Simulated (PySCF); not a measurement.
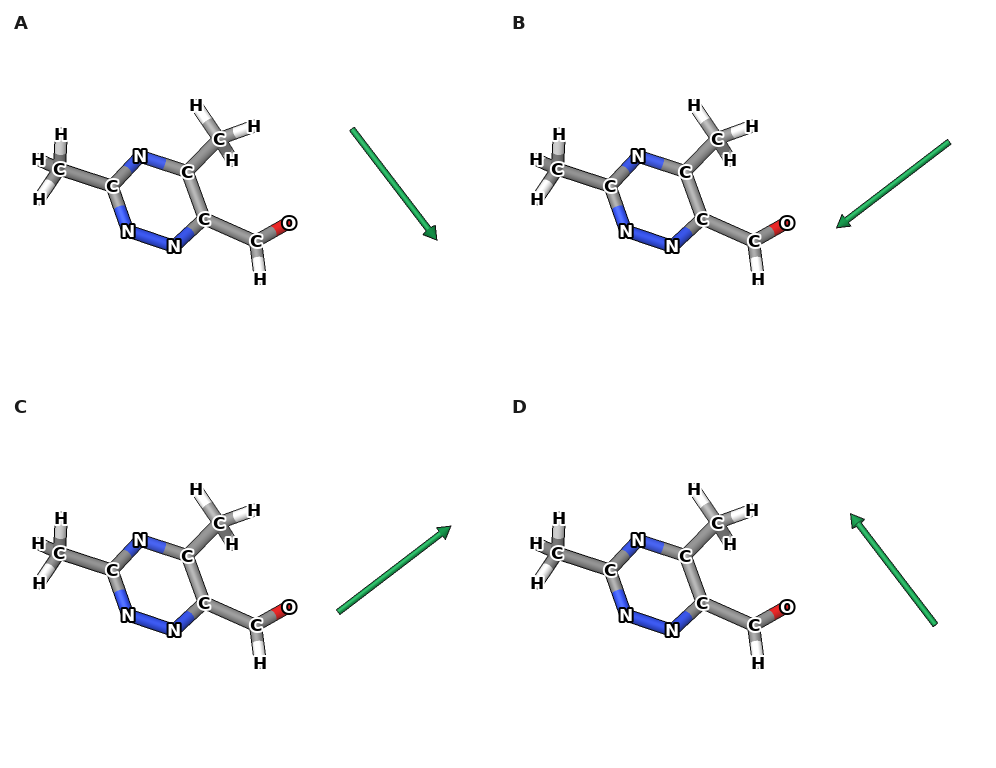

The same molecule four times, each with an arrow. The computed structure is the end point of a PBE0-D3(BJ)/def2-SVP optimisation. No frequency run is at hand to confirm it as a minimum. Level of theory: CAM-B3LYP/def2-SVPD in cyclohexane (IEF-PCM) (PySCF 2.14.0).

Which arrow points along the dipole moment, from the negative to the positive end?

D. The dipole moment is 2.44 D.

Timing: the TDDFT CAM-B3LYP/def2-SVPD run behind this (17 atoms in its input) took 61 s of wall time on one thread of Arm Neoverse V2, with a peak memory of 1.3 GiB. The host was shared, so the time is rough.
